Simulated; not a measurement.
Input

```
crystal:
  lattice:
    - [3.113453204, 0.0, 0.0]
    - [0.0, 3.9108559337, 0.0]
    - [-1.4717721208, 0.0, 5.1152259779]
  atoms:
    - { symbol: Li, position: [0.04638542, 0.5, 0.6298863556] }
    - { symbol: Li, position: [0.3454219097, 0.5, 0.2186310742] }
    - { symbol: Li, position: [0.685718325, 0.0, 0.9244618699] }
    - { symbol: B, position: [0.4917325123, 0.0, 0.440944846] }
    - { symbol: B, position: [0.9759289766, 0.0, 0.4074212124] }
basis:
  ecutwfc: 420
kpoints:
  mp_grid: { grid: [12, 10, 8] }
hamiltonian:
  xc: pbe
scf:
  occupations: { method: gaussian, width: 0.1 }
output:
  forces: true
  stress: true
  eigenvalues: true
  write_density: true
  write_potential: true
  elf: true
  volumetric_format: npy
relax:
  adjacent_minimum: "off"
  f_tol: 0.01
  max_steps: 80
  cell: { stress_tol: 0.05 }
```

Launched as:

```sh
dft run input.yaml --threads 1 --pin off --max-ram 2560MiB --backend cpu --events-out ev --progress --plain --runs-dir out
```

Below, planes, directions and counts refer to the conventional cell (a = 4.01 Å, b = 9.85 Å, c = 3.13 Å, α = 89.93°, β = 90.00°, γ = 90.00°).

The fields are those of the relaxed geometry.

Space group Amm2; started from the random prototype, which need not be the ambient phase; computed without spin polarisation.

These are results of an electronic-structure code, DFT PBE, scalar-relativistic, plane waves, PAW, not measurements.

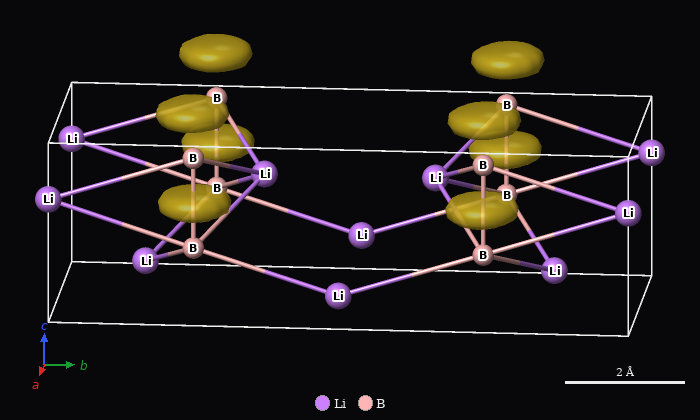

Li$_{3}$B$_{2}$. Isosurface of the ELF at 0.85 (yellow), seen at an oblique angle. Core shells and regions of very low density are left out. Sticks mark near contacts.

**Identify the bonds, lone pairs and shells in this picture.**

The ELF exceeds this value in four regions between bonded B–B atoms, counted in one cell of 10 atoms. Regions shared between cells count once.

Values along some short contacts:
B–B (1.57 Å): the ELF peaks at about 0.90 between the atoms. Li–B (2.37 Å): the ELF peaks at about 0.70 in the valence shell of B, 0.9 Å from its nucleus, and is about 0.60 at the midpoint.

Cost: the PBE cell relaxation behind this (5 atoms in its input) took 6.4 min on one thread of Intel Xeon Platinum 8259CL (Skylake/Cascade Lake), with a peak memory of 0.65 GiB. The host was shared with other jobs. The program was a development build.
